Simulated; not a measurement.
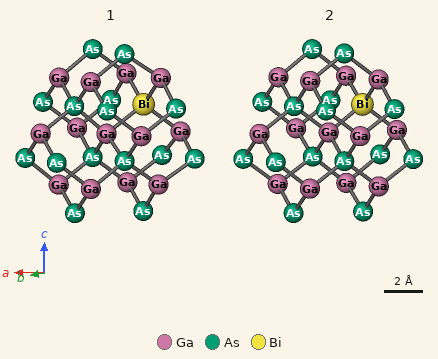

Two geometries of solid Ga32As30Bi2 (a generated structure, set up in P1), drawn at one scale. One is the start of a relaxation, the other its converged end. The picture is a ball-and-stick view of the atoms within 5.0 Å of the atom that moves most (axes of the cell of the calculation (origin shifted)), seen from a free direction.

The calculation used DFT, PBEsol, PAW, plane waves. Set-up: plane-wave cutoff 420 eV; k-point mesh 1 × 1 × 1; mesh shifted by (0.25, 0.25, 0.25); no spin polarisation; cell relaxed at fixed shape; force threshold 0.03 eV/Å; at most 80 steps.

### Which of the two is the end point?

Structure 1 is the relaxed one. A Ga atom moves most relative to the cell: 0.20 Å along [2 2 −1]. Largest moves by element: Ga 0.20 Å, As 0.10 Å, Bi 0.06 Å. The volume changes by −0.1 %, with a = b = c 11.401 → 11.399 Å (0.0 %). Among the contacts that change: Bi–Ga 2.452 → 2.650 Å, Bi–Ga 2.498 → 2.650 Å, As–Ga 2.508 → 2.430 Å, As–Ga 2.506 → 2.451 Å. Bond angles that change, for instance: As–Ga–Bi 110.5° → 105.8°, As–Ga–Bi 109.8° → 105.9°, Ga–As–Ga 109.7° → 105.8°. Within 0.06 Å the space group is P1 at the start and Cmc2_1 at the end; at a tighter tolerance small leftover displacements or strains of the cell lower it. The energy falls by 26.6 meV per atom in 4 geometry steps. Largest force component: 1.6 eV/Å at the start, 0.0055 eV/Å at the end. Pressure: 0.36 GPa at the start and 0.00 GPa at the end.

The run behind this (64 atoms in its input) needed 6 s of wall time on one NVIDIA GB200 GPU, with 8 threads of Arm Neoverse V2. Launch command: `dft run in.yaml --threads 8 --pin off --max-ram 118750MiB --runs-dir r --events-out ev --progress --plain --backend cuda --devices 0, --max-vram 170GiB`. The host was shared, so the time is rough. The program was a development build.
